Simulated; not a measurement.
# Run report: MgHO, geometry relaxation (part 1 of 2)

The run: geometry relaxation of MgHO (slab, 3 atoms in the cell). Method and program: DFT PBE+D3(BJ), scalar-relativistic, plane waves, PAW, PAW set soft_1, spin-polarised.

The input holds or restrains some coordinates. Forces given for the steps count only the free coordinates. Figures and captions count atoms from 1; the log counts them from 0 in places.

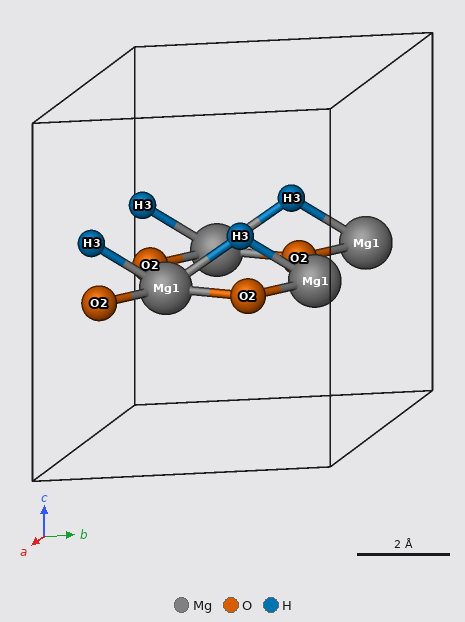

The input geometry (ball-and-stick view of the 2 × 2 repeat of the cell, with the vacuum cut short, seen slightly off an axis; atoms are numbered from 1 in the order of the input). An atom can appear more than once, as a periodic image.

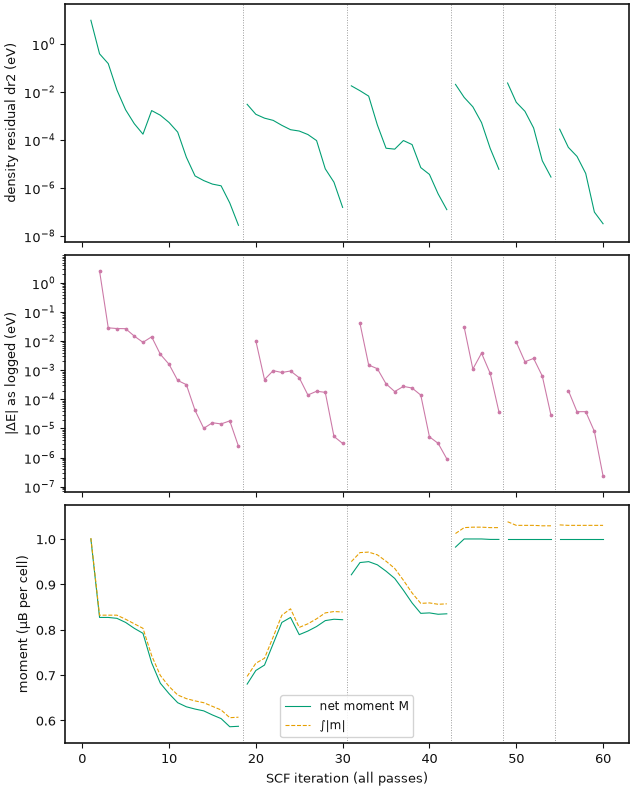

Convergence of the self-consistent field: density residual dr2, size of the energy change and magnetic moment against the SCF iteration. The dotted lines part the SCF passes of the relaxation: geometry steps, rejected trials and re-solves on a re-selected basis. The 6 passes take 6 to 18 iterations each, 60 in all. The net moment starts and ends at 1.0 μB per cell.

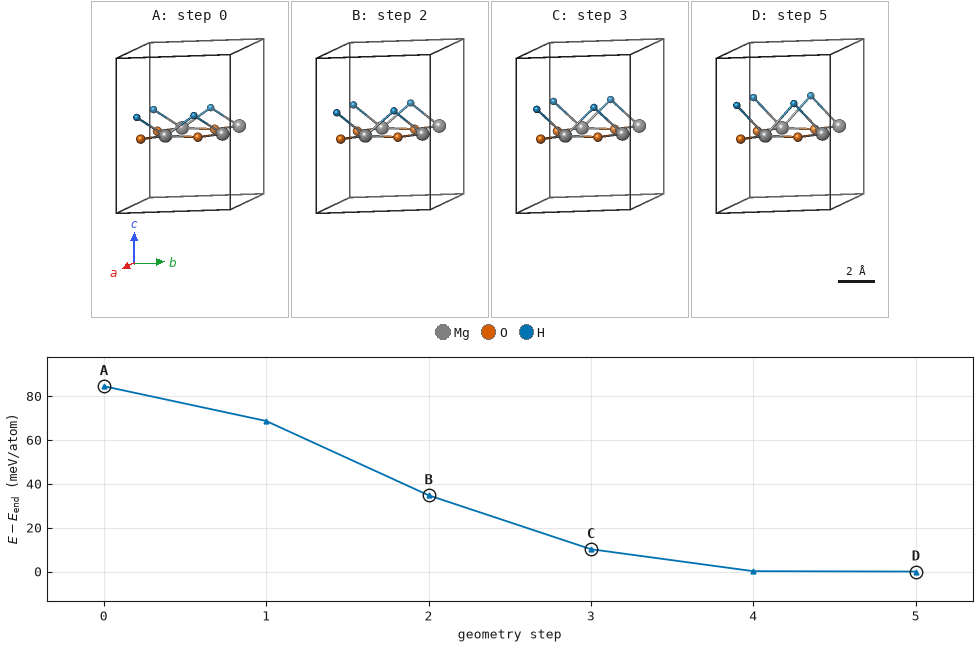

Frames of the restrained relaxation (ball-and-stick view of the 2 × 2 repeat of the cell, with the vacuum cut short, seen slightly off an axis) above the curves, on which the letters mark them (the first geometry is step 0 here and step 1 in the log).

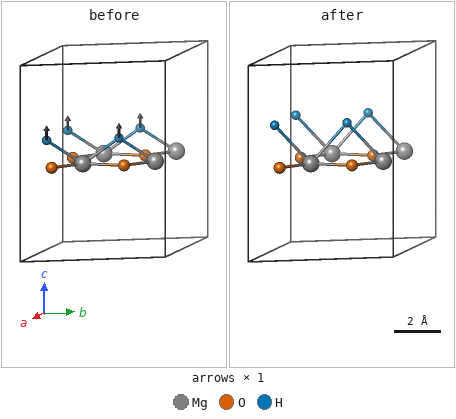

Before (left) and after (right) the restrained relaxation, at one scale (ball-and-stick view of the 2 × 2 repeat of the cell, with the vacuum cut short, seen slightly off an axis). The black arrows give the displacements, at true length. H3 moves most: 0.68 Å. Mg and O stay in place. The cell stays as it was. Among the contacts that change: Mg1–H3 1.977 → 2.419 Å. Among the angles that change: Mg1–H3–Mg1 112.9° → 85.8°, H3–Mg1–H3 112.9° → 85.8°, O2–Mg1–H3 43.8° → 53.9°. After 5 geometry steps the energy has fallen by 84.6 meV per atom. Largest force component: 0.68 eV/Å at the start, 0.011 eV/Å at the end. (Atoms are counted from 1 in the order of the input.)

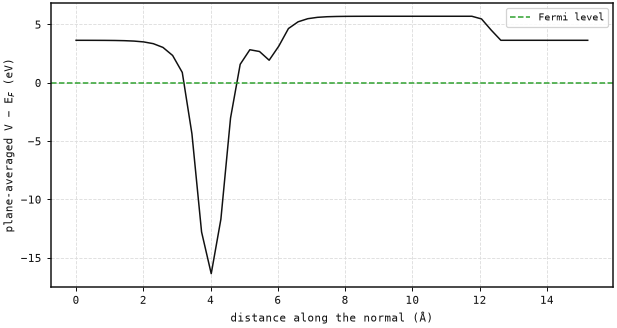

Plane average of the electrostatic potential energy of an electron across the cell, from the Fermi level. The vacuum level lies 5.69 eV above the Fermi level on the upper side and 3.63 eV on the lower.

The input and output of the run follow.

**Input file**
```yaml
crystal:
  lattice:
    - [3.2945171183, 0.0, 0.0]
    - [-1.6472585592, 2.8531355176, 0.0]
    - [0.0, 0.0, 15.5]
  atoms:
    - { symbol: Mg, position: [0.3333333333, 0.6666666667, 0.2580645161] }
    - { symbol: O, position: [0.6666666667, 0.3333333333, 0.2580645161] }
    - { symbol: H, position: [0.3333333333, 1.1666666667, 0.3285405457], spin: 1.0 }
basis:
  ecutwfc: 420
kpoints:
  mp_grid: { grid: [9, 9, 1] }
hamiltonian:
  xc: pbe
  pseudopotentials: { kind: paw, paw: { folder: soft_1 } }
  dispersion: d3bj
scf:
  occupations: { method: gaussian, width: 0.05 }
output:
  forces: true
  eigenvalues: true
  populations: true
magnetization:
  spin_polarized: true
relax:
  adjacent_minimum: "off"
  f_tol: 0.025
  max_steps: 16
  constraints: [{ sites: [0, 1] }, { sites: [2], fix: xy }]
efield:
  axis: 3
  dipole_correction: true
  ramp_width: 0.04
```

Launch command:
```bash
dft run input.yaml --threads 1 --pin off --max-ram 3072MiB --backend cpu --events-out ev --progress --plain --runs-dir out
```

**What the program printed**
```
Engine: dft, aarch64-unknown-linux-gnu
Pseudopotentials: kind: paw
Pseudopotential: Mg, paw, valence charge 10, recommended cutoff 420 eV (normal), [file]
Pseudopotential: O, paw, valence charge 6, recommended cutoff 420 eV (normal), [file]
Pseudopotential: H, paw, valence charge 1, recommended cutoff 420 eV (normal), [file]
Functional definition: PBE
  parameter kappa = 0.804
  parameter beta = 0.06672455060314922
  exchange = pbe_x(kappa = kappa, mu = beta*pi^2/3)
  correlation = pbe_c(beta = beta)
Crystal: 3 atoms, lattice volume = 145.695 Å³
Basis set: ecut = 420 eV, 2907 PW (Γ), exchange–correlation on 48×48×216 points (8 copies of the dense FFT grid, shifted against one another)
Bands: 13, of which v1, the nominal top of the filled ones, is band 9 counted from 1 (8 counted from 0)
Symmetry: 2 space group operations
k-points: 25 of 81 (time reversal used)
Non-local potential: Mg, projectors of the file, l = 0: 3, l = 1: 2, l = 2: 1
Non-local potential: O, projectors of the file, l = 0: 2, l = 1: 2, l = 2: 1
Non-local potential: H, projectors of the file, l = 0: 2, l = 1: 1
PAW form: soft (Blöchl's): semilocal exchange-correlation on the pseudo side does not see the compensation charge
PAW one-centre angular grid: Mg, 110 points (default); XC on 64 Gauss nodes
PAW one-centre angular grid: O, 110 points (default); XC on 64 Gauss nodes
PAW one-centre angular grid: H, 110 points (default); XC on 64 Gauss nodes
Initial density: superposition of atomic densities (neutral atoms: chi_scale 0, normalization atom)
Starting moments: Σ|m| = 1 μB on 1 of 3 sites
Initial wavefunctions: pseudopotential atomic-orbital guess
Functional: x = pbe(κ = 0.804, μ = 0.2195149727645171), c = pbe(β = 0.06672455060314922)
SCF iter   1: F=—  HF=-2509.339258 eV  |F-HF|=—  |Δ(HF+E_count)|=         —  Δρ=4.27e-2 (↑4.27e-2 ↓3.30e-2)  dr2=9.62e0  dr2_m=8.39e-2  M=1.000 μB ∫|m|=1.002 μB  β_m=0.30  ethr=3.10e-3  p=0.000 e·Å  D=6.37e-6 V/Å  ΔV_dip=-0.00 eV  dr2_dipole=1.14e-2  V_vac-E_F(+/−)=6.85/6.85 eV  ⟨swp⟩=6.7  Hψ=4405  notcnv=0
efield: sawtooth ramp at fractional position 0.7733 (placed from the atoms, in the widest stretch of the axis that holds none; the zero of the levels goes with the place), width 0.0400; the density the first Hamiltonian is built on has a dipole p = 0.000 e·Å; the dipole correction subtracts the counter field D = 6.37e-6 V/Å, which shifts the + side's vacuum level by -0.00 eV against the − side's; the planar-averaged density in the ramp window peaks in size at 8.7e-6 e/Å³
preconditioner: auto → none  [insulator: Δε(μ)=0.236 eV  Ē_g=12.660 eV  σ=0.050 eV  W_gap=1.00  n_scr=8 (ndim 8)  ℏωp=8.1 eV  f_vac=0.678  D(μ)=0.00/eV (n_scr^D=0)  ε∞_Penn≈1.4]
SCF iter   2: F=—  HF=-2506.768780 eV  |F-HF|=—  |Δ(HF+E_count)|=    2.57e0  Δρ=1.51e-2 (↑8.97e-3 ↓1.51e-2)  dr2=3.85e-1  dr2_m=7.48e-2  M=0.827 μB ∫|m|=0.832 μB  β_m=0.30  ethr=3.10e-3  p=-0.041 e·Å  D=-5.05e-2 V/Å  ΔV_dip=0.78 eV  dr2_dipole=8.68e-3  V_vac-E_F(+/−)=4.78/4.00 eV  ⟨swp⟩=3.1  Hψ=1736  notcnv=0  defer=24  κ⁻¹=1.0e0(r=1)
SCF iter   3: F=—  HF=-2506.797504 eV  |F-HF|=—  |Δ(HF+E_count)|=   2.87e-2  Δρ=1.15e-2 (↑6.50e-3 ↓1.15e-2)  dr2=1.51e-1  dr2_m=5.06e-2  M=0.827 μB ∫|m|=0.832 μB  β_m=0.30  ethr=2.26e-3  p=-0.077 e·Å  D=-9.60e-2 V/Å  ΔV_dip=1.49 eV  dr2_dipole=3.18e-4  V_vac-E_F(+/−)=4.64/3.15 eV  ⟨swp⟩=2.2  Hψ=1063  notcnv=0  defer=24  κ⁻¹=7.8e-3(r=2)
SCF iter   4: F=—  HF=-2506.824638 eV  |F-HF|=—  |Δ(HF+E_count)|=   2.71e-2  Δρ=5.81e-3 (↑4.98e-3 ↓5.81e-3)  dr2=1.20e-2  dr2_m=3.53e-2  M=0.825 μB ∫|m|=0.832 μB  β_m=0.30  ethr=8.86e-4  p=-0.092 e·Å  D=-1.14e-1 V/Å  ΔV_dip=1.77 eV  dr2_dipole=2.39e-5  V_vac-E_F(+/−)=4.38/2.60 eV  ⟨swp⟩=3.0  Hψ=1101  notcnv=0  defer=24  κ⁻¹=1.1e-3(r=3)
SCF iter   5: F=—  HF=-2506.851392 eV  |F-HF|=—  |Δ(HF+E_count)|=   2.68e-2  Δρ=4.43e-3 (↑4.11e-3 ↓4.43e-3)  dr2=1.80e-3  dr2_m=2.40e-2  M=0.816 μB ∫|m|=0.823 μB  β_m=0.30  ethr=7.08e-5  p=-0.092 e·Å  D=-1.14e-1 V/Å  ΔV_dip=1.77 eV  dr2_dipole=6.26e-5  V_vac-E_F(+/−)=4.29/2.52 eV  ⟨swp⟩=2.3  Hψ=1146  notcnv=0  defer=22  κ⁻¹=4.2e-5(r=4)
SCF iter   6: F=—  HF=-2506.866311 eV  |F-HF|=—  |Δ(HF+E_count)|=   1.49e-2  Δρ=3.44e-3 (↑3.44e-3 ↓3.22e-3)  dr2=4.75e-4  dr2_m=1.47e-2  M=0.803 μB ∫|m|=0.813 μB  β_m=0.30  ethr=1.06e-5  p=-0.097 e·Å  D=-1.21e-1 V/Å  ΔV_dip=1.87 eV  dr2_dipole=8.43e-6  V_vac-E_F(+/−)=4.40/2.53 eV  ⟨swp⟩=2.3  Hψ=1111  notcnv=0  defer=21  κ⁻¹=2.4e-5(r=5)
SCF iter   7: F=—  HF=-2506.875415 eV  |F-HF|=—  |Δ(HF+E_count)|=   9.10e-3  Δρ=2.76e-3 (↑2.56e-3 ↓2.76e-3)  dr2=1.74e-4  dr2_m=9.43e-3  M=0.792 μB ∫|m|=0.803 μB  β_m=1.20  ethr=2.79e-6  p=-0.097 e·Å  D=-1.20e-1 V/Å  ΔV_dip=1.87 eV  dr2_dipole=1.87e-6  V_vac-E_F(+/−)=4.43/2.57 eV  ⟨swp⟩=2.3  Hψ=1090  notcnv=0  defer=21
Mixer restart at iter 7: flushing history
spin-set hold released at iteration 7 (site moments contracting): the magnetisation degrees of freedom join the quasi-Newton model from the next iteration; the mixer history was flushed
SCF iter   8: F=—  HF=-2506.889528 eV  |F-HF|=—  |Δ(HF+E_count)|=   1.41e-2  Δρ=1.26e-3 (↑1.26e-3 ↓9.17e-4)  dr2=1.67e-3  dr2_m=1.12e-3  M=0.727 μB ∫|m|=0.743 μB  β_m=1.20  ethr=1.02e-6  p=-0.097 e·Å  D=-1.21e-1 V/Å  ΔV_dip=1.88 eV  dr2_dipole=7.25e-8  V_vac-E_F(+/−)=4.43/2.56 eV  ⟨swp⟩=3.8  Hψ=1553  notcnv=0  defer=19  κ⁻¹=1.0e0(r=1)
density mixer auto → broyden: no gap read (density of states about μ 0.80 of a free-electron gas's, 8 screened modes)
SCF iter   9: F=—  HF=-2506.893067 eV  |F-HF|=—  |Δ(HF+E_count)|=   3.54e-3  Δρ=1.03e-3 (↑1.03e-3 ↓6.24e-4)  dr2=1.07e-3  dr2_m=5.66e-4  M=0.682 μB ∫|m|=0.699 μB  β_m=1.20  ethr=1.02e-6  p=-0.097 e·Å  D=-1.21e-1 V/Å  ΔV_dip=1.88 eV  dr2_dipole=1.07e-5  V_vac-E_F(+/−)=4.46/2.58 eV  ⟨swp⟩=2.8  Hψ=1158  notcnv=0  defer=19  κ⁻¹=7.3e-2(r=2)
SCF iter  10: F=—  HF=-2506.894676 eV  |F-HF|=—  |Δ(HF+E_count)|=   1.61e-3  Δρ=4.43e-4 (↑4.43e-4 ↓4.20e-4)  dr2=5.36e-4  dr2_m=3.55e-5  M=0.659 μB ∫|m|=0.675 μB  β_m=1.20  ethr=1.02e-6  p=-0.096 e·Å  D=-1.19e-1 V/Å  ΔV_dip=1.84 eV  dr2_dipole=1.21e-5  V_vac-E_F(+/−)=4.46/2.62 eV  ⟨swp⟩=2.5  Hψ=1030  notcnv=0  defer=19  κ⁻¹=5.9e-2(r=3)
SCF iter  11: F=—  HF=-2506.895123 eV  |F-HF|=—  |Δ(HF+E_count)|=   4.46e-4  Δρ=3.16e-4 (↑3.16e-4 ↓2.58e-4)  dr2=2.12e-4  dr2_m=1.41e-5  M=0.639 μB ∫|m|=0.656 μB  β_m=1.20  ethr=1.02e-6  p=-0.097 e·Å  D=-1.20e-1 V/Å  ΔV_dip=1.86 eV  dr2_dipole=2.10e-6  V_vac-E_F(+/−)=4.50/2.64 eV  ⟨swp⟩=2.0  Hψ=938  notcnv=0  defer=19  κ⁻¹=1.3e-2(r=4)
SCF iter  12: F=—  HF=-2506.895443 eV  |F-HF|=—  |Δ(HF+E_count)|=   3.20e-4  Δρ=1.08e-4 (↑1.08e-4 ↓6.77e-5)  dr2=1.90e-5  dr2_m=4.34e-6  M=0.630 μB ∫|m|=0.648 μB  β_m=1.20  ethr=1.02e-6  p=-0.097 e·Å  D=-1.20e-1 V/Å  ΔV_dip=1.86 eV  dr2_dipole=1.72e-6  V_vac-E_F(+/−)=4.53/2.67 eV  ⟨swp⟩=2.1  Hψ=1014  notcnv=0  defer=19  κ⁻¹=1.1e-3(r=5)
SCF iter  13: F=—  HF=-2506.895485 eV  |F-HF|=—  |Δ(HF+E_count)|=   4.18e-5  Δρ=5.56e-5 (↑5.56e-5 ↓4.11e-5)  dr2=3.17e-6  dr2_m=2.34e-6  M=0.625 μB ∫|m|=0.643 μB  β_m=1.20  ethr=9.19e-8  p=-0.096 e·Å  D=-1.19e-1 V/Å  ΔV_dip=1.85 eV  dr2_dipole=1.63e-7  V_vac-E_F(+/−)=4.53/2.68 eV  ⟨swp⟩=9.8  Hψ=3974  notcnv=0  κ⁻¹=3.8e-4(r=6)
SCF iter  14: F=—  HF=-2506.895495 eV  |F-HF|=—  |Δ(HF+E_count)|=   1.01e-5  Δρ=5.13e-5 (↑5.13e-5 ↓3.49e-5)  dr2=2.03e-6  dr2_m=2.14e-6  M=0.621 μB ∫|m|=0.639 μB  β_m=1.20  ethr=1.86e-8  p=-0.096 e·Å  D=-1.19e-1 V/Å  ΔV_dip=1.85 eV  dr2_dipole=1.45e-7  V_vac-E_F(+/−)=4.53/2.69 eV  ⟨swp⟩=6.2  Hψ=2670  notcnv=0  κ⁻¹=3.7e-5(r=7)
SCF iter  15: F=—  HF=-2506.895511 eV  |F-HF|=—  |Δ(HF+E_count)|=   1.57e-5  Δρ=4.65e-5 (↑4.65e-5 ↓3.59e-5)  dr2=1.45e-6  dr2_m=2.09e-6  M=0.612 μB ∫|m|=0.631 μB  β_m=1.20  ethr=1.19e-8  p=-0.096 e·Å  D=-1.19e-1 V/Å  ΔV_dip=1.84 eV  dr2_dipole=1.11e-7  V_vac-E_F(+/−)=4.54/2.69 eV  ⟨swp⟩=7.0  Hψ=2982  notcnv=0  κ⁻¹=2.5e-6(r=8)
SCF iter  16: F=—  HF=-2506.895525 eV  |F-HF|=—  |Δ(HF+E_count)|=   1.43e-5  Δρ=4.03e-5 (↑4.03e-5 ↓2.95e-5)  dr2=1.23e-6  dr2_m=1.51e-6  M=0.604 μB ∫|m|=0.623 μB  β_m=1.20  ethr=8.53e-9  p=-0.096 e·Å  D=-1.19e-1 V/Å  ΔV_dip=1.84 eV  dr2_dipole=1.14e-7  V_vac-E_F(+/−)=4.54/2.70 eV  ⟨swp⟩=6.9  Hψ=2943  notcnv=0  κ⁻¹=2.1e-5(r=8)
SCF iter  17: F=—  HF=-2506.895543 eV  |F-HF|=—  |Δ(HF+E_count)|=   1.82e-5  Δρ=1.40e-5 (↑1.40e-5 ↓1.01e-5)  dr2=2.37e-7  dr2_m=1.52e-7  M=0.586 μB ∫|m|=0.606 μB  β_m=1.20  ethr=7.25e-9  p=-0.095 e·Å  D=-1.18e-1 V/Å  ΔV_dip=1.83 eV  dr2_dipole=4.53e-8  V_vac-E_F(+/−)=4.54/2.71 eV  ⟨swp⟩=8.1  Hψ=3342  notcnv=0  κ⁻¹=1.8e-5(r=8)
SCF iter  18: F=-2506.895547 eV  HF=-2506.895546 eV  |F-HF|=1.09e-6  |Δ(HF+E_count)|=   2.45e-6  Δρ=6.75e-6 (↑6.75e-6 ↓5.29e-6)  dr2=2.79e-8  dr2_m=3.85e-8  M=0.587 μB ∫|m|=0.607 μB  ethr=1.39e-9  p=-0.095 e·Å  D=-1.18e-1 V/Å  ΔV_dip=1.83 eV  dr2_dipole=4.02e-9  V_vac-E_F(+/−)=4.54/2.71 eV  ⟨swp⟩=4.3  Hψ=2360  notcnv=0
SCF 1 converged in 18 iterations: F = -2506.895547 eV  dr2 = 2.79e-8
  greatest PAW one-centre occupation: 1.000 electrons in one spin orbital (limit 2), on the Mg atom at site 0 (counted from 0), in its partial waves of l = 1
relax step   1: F+E_penalty+E_count = -2506.89554666 eV  Δ(F+E_penalty+E_count) = +0.000e0 eV  max|allowed force component| = 6.753e-1 eV/Å  Δτ_max = 0.0000 Å  (18 SCF iters, dr2 threshold 1.56e-5 eV, accepted)
Initial density: handed on by an earlier stage of this run
Starting moments: Σ|m| = 1 μB on 1 of 3 sites; this step starts from the density that it was given
Initial wavefunctions: those handed on with the density
iter 1 solved again at ethr=1.78e-5 eV; its pass at ethr=3.10e-3 eV (dr2=3.03e-3 eV) is discarded
```

Cost: a run of the PBE+D3(BJ) relaxation behind this (3 atoms in its input) took 84 s (wall time) on one thread of Arm Neoverse V1, with a peak memory of 0.43 GiB. The host was shared, so the time is rough. The program was a development build.
